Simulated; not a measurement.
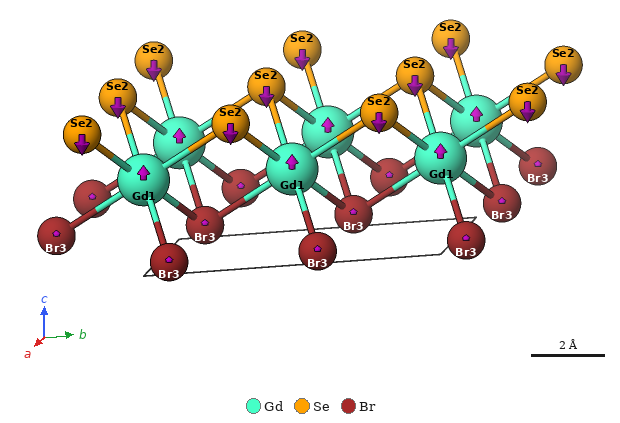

A relaxation of a slab of composition GdSeBr (coarse preliminary run). The starting structure is drawn; purple arrows show the displacements (the part carried along by the change of the cell is left out), 3 times their true length.

The picture is a ball-and-stick view of the 1 × 2 repeat of the cell, outlined in the plane, without the vacuum, seen slightly off an axis.

All numbers below come from an electronic-structure code, DFT PBE+U+D3(BJ), scalar-relativistic, plane waves, PAW. (plane-wave cutoff 420 eV; k-point mesh 6 × 6 × 1; occupations gaussian; smearing width 0.1 eV; U Gd 6.0 eV; collinear spin; cell and atoms relaxed; force threshold 0.05 eV/Å; at most 80 steps)

**Which element moves most?**

Selenium: up to 0.20 Å, against 0.14 Å for gadolinium.

**Describe the change and its energy.**

Over 4 accepted moves (5 points after the start) the energy falls by 0.518 eV per cell of the calculation. The largest force component goes from 2.2 to 0.0039 eV/Å. At 1 point the geometry stayed and the basis and grid were re-selected for the new cell (energy shift of 0.5 meV per cell of the calculation at most each time). The atom that moves furthest relative to the cell and the layer's centre is Se2 (0.20 Å along the normal (−c)). By element the largest moves are Se 0.20 Å, Gd 0.14 Å, Br 0.06 Å. In the plane the drawn cell goes a 4.278 → 4.162 Å (−2.7 %), b 8.557 → 8.324 Å (−2.7 %). Near-neighbour distances that change, for instance: Gd1–Se2 3.023 → 2.777 Å, Gd1–Br3 3.023 → 3.018 Å. Bond angles that change, for instance: Se2–Gd1–Br3 180.0° → 172.9°, Gd1–Se2–Gd1 90.1° → 97.0°, Se2–Gd1–Se2 90.1° → 97.0°. The run took 45 s on 4 threads of Arm Neoverse V1, on a shared host, peak memory 1.1 GiB.
